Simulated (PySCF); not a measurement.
## Electronic structure of C$_{4}$H$_{5}$BrOSi (SMILES CC(=O)C#C[SiH2]Br) in real space

```yaml
atoms:
  - { symbol: C, position_ang: [-2.3898, 0.3709, -0.2259] }
  - { symbol: C, position_ang: [-1.5639, -0.8184, 0.1858] }
  - { symbol: O, position_ang: [-2.0128, -1.8867, 0.5198] }
  - { symbol: C, position_ang: [-0.1452, -0.5562, 0.1430] }
  - { symbol: C, position_ang: [1.0487, -0.3698, 0.1190] }
  - { symbol: Si, position_ang: [2.8564, -0.0015, 0.0545] }
  - { symbol: Br, position_ang: [3.0076, 2.1119, -0.6292] }
  - { symbol: H, position_ang: [-2.1732, 1.2111, 0.4321] }
  - { symbol: H, position_ang: [-2.1241, 0.6669, -1.2396] }
  - { symbol: H, position_ang: [-3.4470, 0.1240, -0.1765] }
  - { symbol: H, position_ang: [3.5079, -0.8092, -0.9628] }
  - { symbol: H, position_ang: [3.4365, -0.0437, 1.3861] }
```

Geometry: GFN2-xTB.

Computed with B3LYP/def2-SVPD, SCF density, gas phase (PySCF).

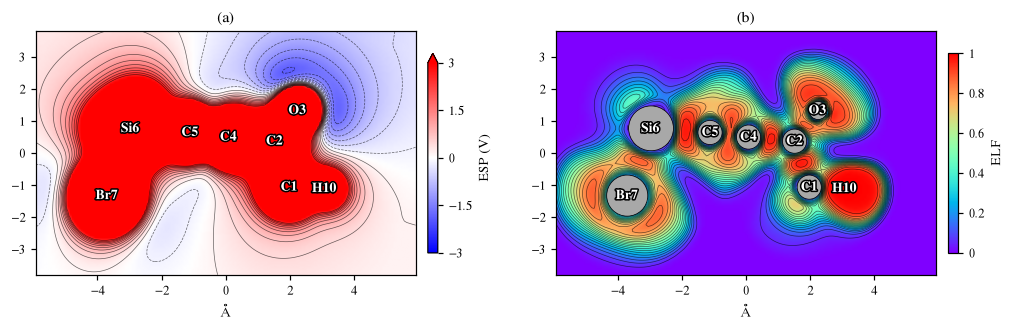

Figure 1. (a) electrostatic potential; (b) ELF on the plane of atoms C1, C2 and O3. Grey discs cover the atomic cores in the ELF map.

> What do the fields say about this system?

Atoms in the plane: C, O, Si, Br and H. C–O (1.21 Å): the ELF peaks at about 0.90 between the atoms; a multiple bond. C–C (1.21 Å): the ELF peaks at about 0.90 between the atoms: a short, multiple covalent bond. C–Si (1.85 Å): the ELF peaks at about 0.95 between the atoms; a shared electron pair. Si–Br (2.23 Å): the ELF peaks at about 0.90 between the atoms (a polar covalent bond). C–H (1.09 Å): the ELF climbs to about 1 towards the hydrogen, as it does in any bond to H (a covalent bond by its length). The ELF also peaks beside Br7 and O3, away from the bonds: lone-pair regions. In this plane, outside the dense part of the molecule, the potential is most negative (−1.9 V) near O3.

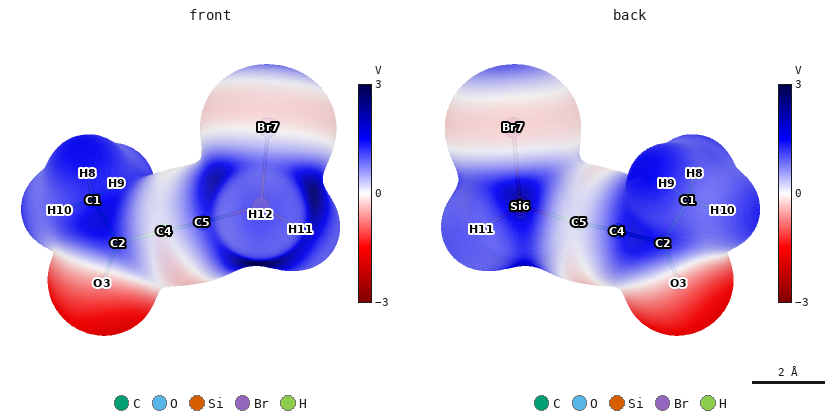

Figure 2. The molecular electrostatic potential painted on the density surface at 0.004 e/bohr³, seen from the front and from behind; red is negative and blue positive.

> Where is the surface potential most negative and most positive?

The most negative region (about −1.7 V) lies over O3, the most positive (about +2.8 V) over Si6. Br7 shows a σ-hole: about +0.9 V at the tip opposite its bond, against about −0.2 V on its flanks. O3 is a likely acceptor of a hydrogen bond.

> How polar is the molecule by this calculation?

Its dipole moment is 1.57 D.

Run time: the TDDFT B3LYP/def2-SVPD run behind this (12 atoms in its input) took 80 s of wall time on one thread of Arm Neoverse N1, with a peak memory of 0.85 GiB. The host was shared with other jobs.
